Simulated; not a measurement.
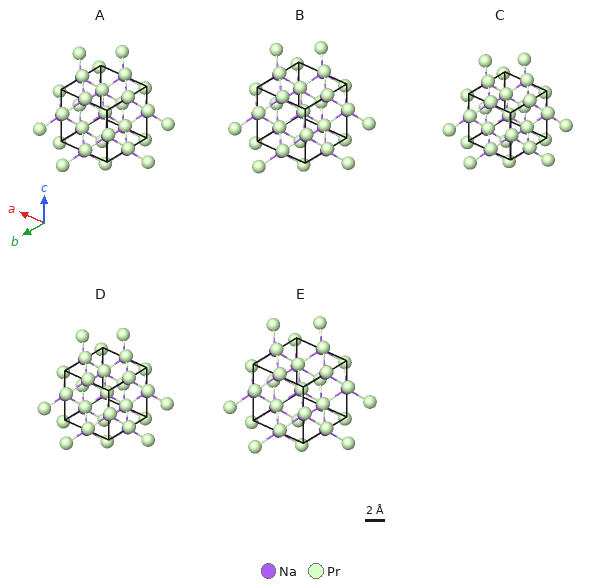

5 geometries from one relaxation of a crystal of NaPr (a generated structure, set up in F-43m) (coarse preliminary run), in shuffled order. A ball-and-stick model of the conventional cell (4 times the calculation's cell), seen from a free direction. Lengths and directions refer to the drawn axes.

Level of theory: DFT PBE, scalar-relativistic, plane waves, PAW; 4f electrons in the core of a trivalent norm-conserving potential. (plane-wave cutoff 660 eV; k-point mesh 6 × 6 × 6; occupations gaussian; smearing width 0.1 eV; no spin polarisation; cell and atoms relaxed; force threshold 0.04 eV/Å; at most 70 steps)

Put them in the order of the run, from the start to the converged end.

Answer. C, D, A, B, E. They are steps 0, 1, 2, 3, 7, at +1.150 eV per cell of the calculation, +0.608 eV per cell of the calculation, +0.267 eV per cell of the calculation, +89.9 meV per cell of the calculation relative to the last. The atoms keep their places relative to the cell (all moves are under 0.005 Å). The drawn cell changes as follows: a = b = c 6.064 → 7.256 Å (+19.7 %); the volume changes by +71.3 %. Among the contacts that change: Na–Pr 2.626 → 3.142 Å. The space group stays F-43m (No. 216). The energy falls by 1.150 eV per cell of the calculation in 5 accepted moves (7 points after the start). All forces vanish by symmetry, so only the cell relaxes. Pressure: 13.08 GPa at the start and 0.24 GPa at the end. The SCF was repeated twice at an unchanged geometry on a basis and grid sized afresh for the cell, which shifted the energy by 41.5 meV per cell of the calculation at most. The run took 63 s on 1 thread of AMD EPYC (Zen 3), on a shared host, peak memory 0.37 GiB.
